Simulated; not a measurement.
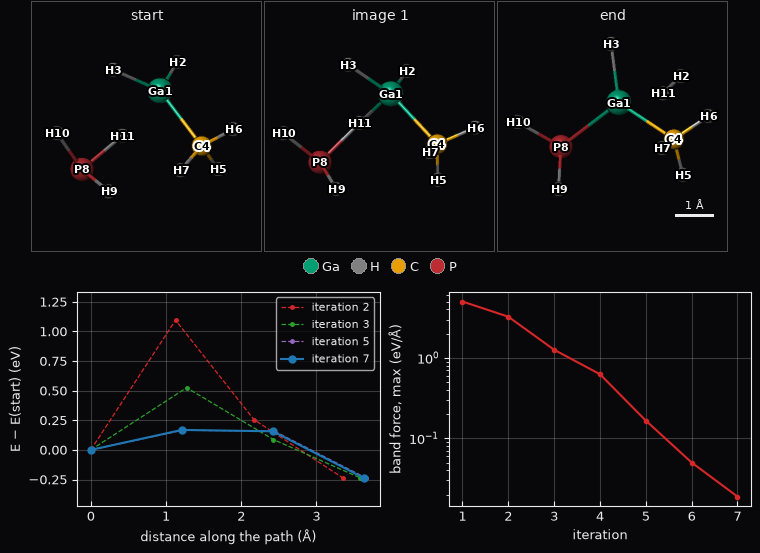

NEB run on CH8GaP, made up at the start of CH$_{5}$Ga and PH$_{3}$. Images are numbered from 0 (start) to 3 (end). The plot follows the band through its iterations. The picture is a ball-and-stick view, seen at a tilt.

Theory: RKS PBE0-D4/def2-SVP. Run with 2 movable images; no climbing image; force threshold 0.05 eV/Å; iteration limit 60; starting path through a guess of the saddle point.

Judge this run.

Answer. The run is converged, with reservations. The band converged in 7 iterations. The largest component of the band force went from 5 to 0.019 eV/Å. No image climbed, so unless symmetry puts the highest image on the saddle point, the true maximum along this path can be higher. So few images resolve the path coarsely. The first iteration put the highest image at 2.167 eV. Forward barrier 0.169 eV, backward barrier 0.405 eV, with image 1 at the top; the reaction energy is −0.236 eV.

Limits of the set-up: the start holds two separate molecules, 2.5 Å apart at their closest, whose relative position is a soft coordinate.

Cost: 38 s on 2 threads of Arm Neoverse V2, on a shared host, peak memory 0.23 GiB.
